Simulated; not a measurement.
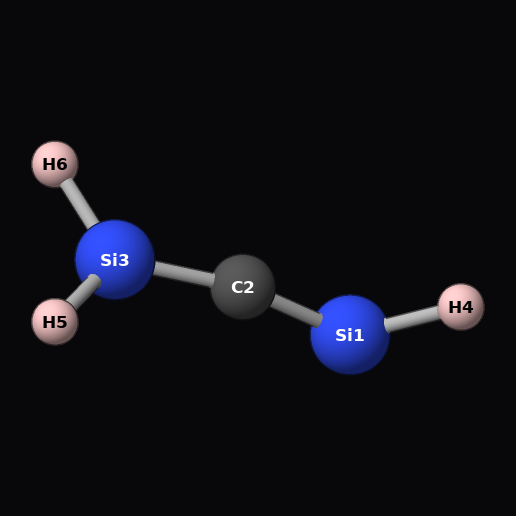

The questions are on Mulliken charges. The species is neutral and a spin doublet. Computed geometry: PBE0-D4/def2-TZVP optimisation. No frequency run is at hand to confirm it as a minimum. Properties computed with UKS PBE0-D4/def2-TZVP.

> Which atom carries the highest charge (most positive or least negative)?

Si3 (0.17 e).

> And the lowest?

C2 (−0.28 e).

Give the Mulliken charges atom by atom.

```
atom  value (e)
 Si1       0.06
  C2      −0.28
 Si3       0.17
  H4       0.03
  H5       0.01
  H6       0.01
```

Mulliken values depend strongly on the basis set and can even reverse the polarity of a bond.

The PBE0-D4/def2-TZVP run behind this (6 atoms in its input) took 26 s of wall time on 2 threads of Intel Xeon Platinum 8488C. The host was shared with other jobs. The program was a development build.
